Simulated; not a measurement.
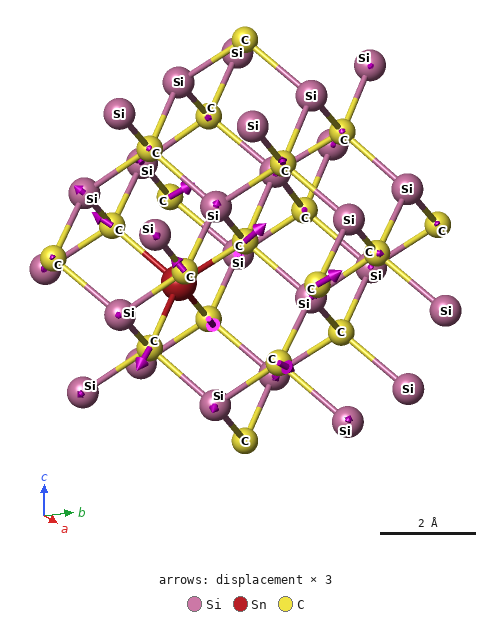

This is a relaxation of a defect cell of composition Si$_{30}$SnC$_{32}$. The starting structure is drawn; purple arrows show the displacements, 3 times their true length.

The picture is a ball-and-stick view of the atoms within 5.0 Å of the atom that moves most (axes of the cell of the calculation (origin shifted)), seen slightly off an axis.

These are results of an electronic-structure code, DFT, PBEsol, PAW, plane waves, not measurements. Settings: plane-wave cutoff 420 eV; k-point mesh 1 × 1 × 1; mesh shifted by (0.25, 0.25, 0.25); collinear spin; atoms relaxed in a fixed cell; force threshold 0.03 eV/Å; at most 80 steps.

### Which element moves most?

Carbon: up to 0.23 Å, against 0.10 Å for silicon.

### What happened in the run?

The largest move is that of a C atom, 0.23 Å roughly along [1 1 1]. Largest moves by element: C 0.23 Å, Si 0.10 Å, Sn 0.02 Å. The cell stays as it was. Near-neighbour distances that change, for instance: C–Sn 1.845 → 2.087 Å, C–Sn 1.872 → 2.081 Å, C–Sn 1.897 → 2.081 Å, C–Si 1.966 → 1.857 Å. Bond angles that change, for instance: Si–C–Si 106.4° → 117.5°, C–Si–C 109.6° → 102.4°, Si–C–Sn 111.7° → 104.7°. Over 4 geometry steps the energy falls by 4.047 eV per cell of the calculation. Largest force component: 5.4 eV/Å at the start, 0.0072 eV/Å at the end. The program noted that the starting moments weren't kept.

Time and hardware: the PBEsol relaxation behind this (63 atoms in its input) took 51 s of wall time on 7 threads of Arm Neoverse V2. Launch command: `dft run in.yaml --threads 7 --pin off --max-ram 13300MiB --runs-dir r --events-out ev --progress --plain`. The host was shared with other jobs. The program was a development build.
